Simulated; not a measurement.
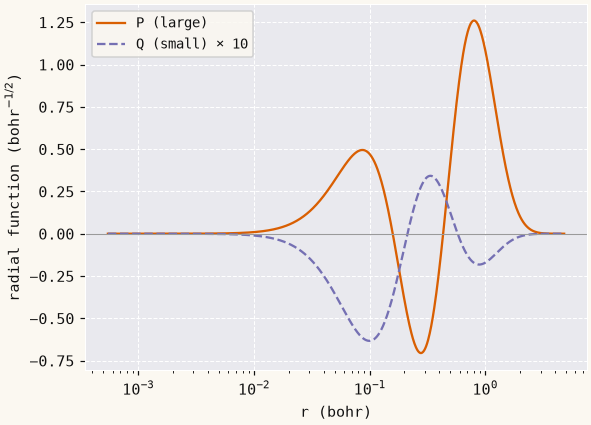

The U¹⁰⁺ ion in the configuration [Xe] 4f14 5d10 6s2 6p2 (6p1/2: 2). Level of theory: Dirac Kohn-Sham, PBE, spin-unpolarised, spherical densities, point nucleus. Computed with the in-house radial solver.

```
Z 92
configuration [Hg] 6p2
relativity Dirac
functional pbe,pbe
spin unpolarised
j_filling energy
nucleus point
c 137.035999084
```

The plot shows the large and small radial components of the 5d5/2 spinor.

**Describe it and give its main numbers.**

The spinor has κ = −3: the large component has l = 2 and 2 radial nodes (r = 0.158 and 0.432 bohr), the small one has l = 3. The small component carries 0.073 % of the norm; ⟨r⟩ = 0.871 bohr and the eigenvalue is −233.3 eV.

Cost: the run behind this needed 0.24 s of wall time on one thread (processor not recorded).
